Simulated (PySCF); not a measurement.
```xyz
17

C    -3.1173    1.3365    0.5736
C    -1.7991    1.4860    0.3804
C    -0.7794    0.4324    0.2853
C    -1.1187   -0.9208    0.4224
C    -0.2579   -2.0034    0.3326
P     1.4549   -2.0242    0.0437
C     1.8784   -0.3418   -0.0970
C     3.3447   -0.0406   -0.3132
P     0.8362    1.0461   -0.0150
H    -3.5937    0.3588    0.6847
H    -3.7726    2.2086    0.6258
H    -1.4117    2.5069    0.2753
H    -2.1728   -1.1520    0.6117
H    -0.7055   -2.9965    0.4538
H     3.4929    0.9372   -0.7966
H     3.8820   -0.0140    0.6496
H     3.8299   -0.8094   -0.9340
```

Geometry: PBE0-D3(BJ)/def2-SVP.

Method: PBE0/pcSseg-1, SCF density, gas phase, non-relativistic (PySCF 2.14.0).

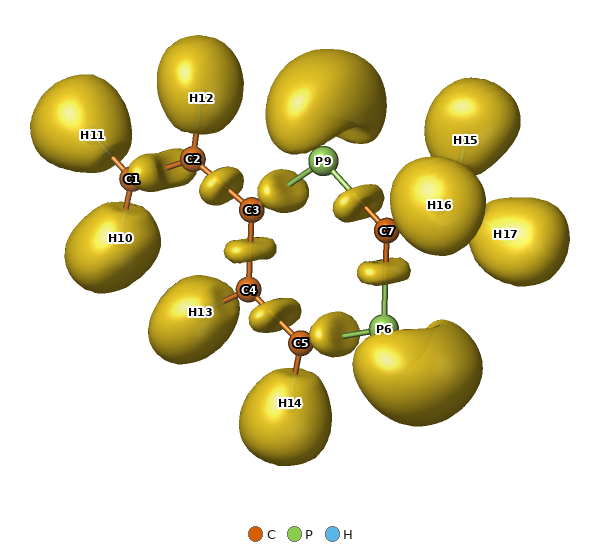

C₇H₈P₂ (SMILES C=Cc1ccpc(C)p1). Isosurface of the electron localisation function at 0.85 (yellow), seen at a tilt. Core shells and regions of very low density are left out.

Describe the localisation domains.

At this value the surface marks out five regions between bonded C–C atoms (shared pairs), four regions between bonded C–P atoms (shared pairs), eight regions around hydrogen nuclei and two lobes on P, pointing away from the bonds (lone pairs).

Values along some short contacts:
C–C (1.34 Å): the ELF peaks at about 0.95 between the atoms (a multiple bond). C–P (1.74 Å): the ELF peaks at about 0.95 between the atoms: a covalent bond.

Time and hardware: the PBE0/pcSseg-1 NMR shielding run behind this (17 atoms in its input) took 56 s on one thread of Arm Neoverse V1, with a peak memory of 0.96 GiB. The host was shared with other jobs, which can slow a run.
